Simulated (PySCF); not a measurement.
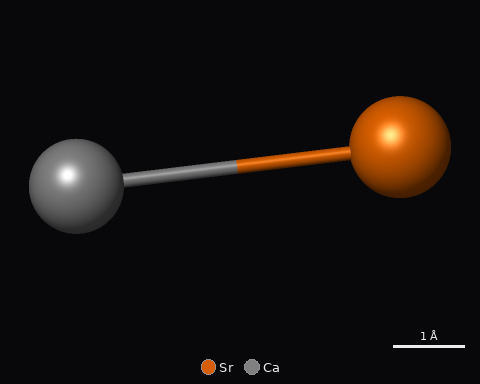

A diatomic species, drawn at its PBE0/3-21G bond length. The species is neutral and a spin singlet. Program: PySCF 2.14.0; non-relativistic.

Give the equilibrium distance, the harmonic wavenumber and the dissociation energy to ground-configuration atoms with B2PLYP/3-21G; CAM-B3LYP/3-21G; LDA/3-21G; PBE/3-21G; PBE0/3-21G; r2SCAN/3-21G; revPBE/3-21G.

The species is CaSr.

| level | r_e (Å) | ω_e (cm⁻¹) | D_e (eV) |
| --- | --- | --- | --- |
| B2PLYP/3-21G | 5.219 | 24 | 0.02 |
| CAM-B3LYP/3-21G | 5.172 | 25 | 0.02 |
| LDA/3-21G | 4.495 | 63 | 0.21 |
| PBE/3-21G | 4.611 | 58 | 0.16 |
| PBE0/3-21G | 4.668 | 55 | 0.14 |
| r2SCAN/3-21G | 4.628 | 60 | 0.19 |
| revPBE/3-21G | 4.680 | 55 | 0.12 |
